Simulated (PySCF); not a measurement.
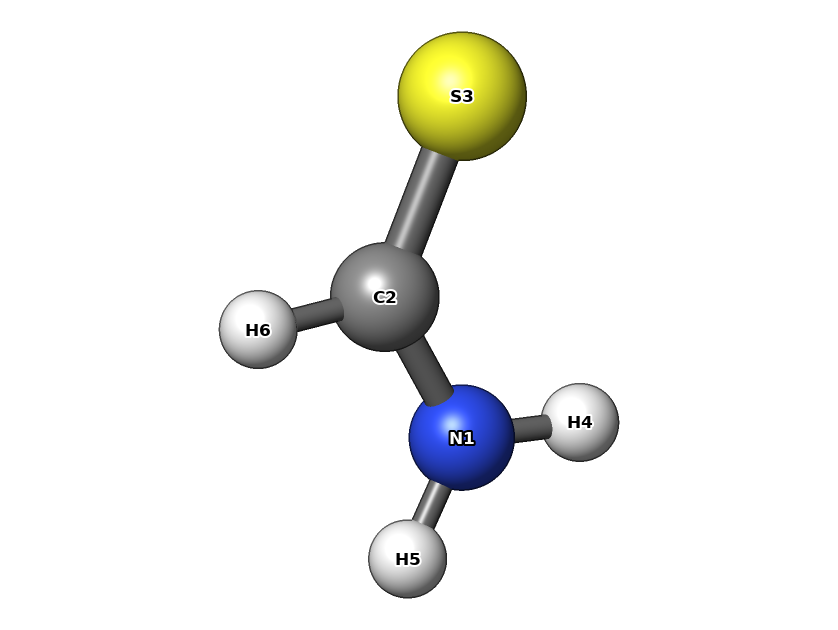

The thickness of each stick grows with its Mayer bond order. The computed structure is the end point of a PBE0-D3(BJ)/def2-SVP optimisation. No frequency run is at hand to confirm it as a minimum. Computed with PBE0/pcSseg-1 (PySCF 2.14.0).

Question. Which bond has the highest Mayer bond order?

Answer. C2–S3, 1.69, at a length of 1.635 Å.

List the Mayer bond orders of N1–C2, N1–H4, N1–H5, C2–S3, C2–H6.

| bond | Mayer order | length (Å) |
| --- | --- | --- |
| N1–C2 | 1.29 | 1.339 |
| N1–H4 | 0.93 | 1.014 |
| N1–H5 | 0.93 | 1.012 |
| C2–S3 | 1.69 | 1.635 |
| C2–H6 | 0.92 | 1.103 |

The PBE0/pcSseg-1 NMR shielding run behind this (6 atoms in its input) took 7.7 s (wall time) on one thread of Arm Neoverse N1, with a peak memory of 0.33 GiB. The host was shared with other jobs, which can slow a run.
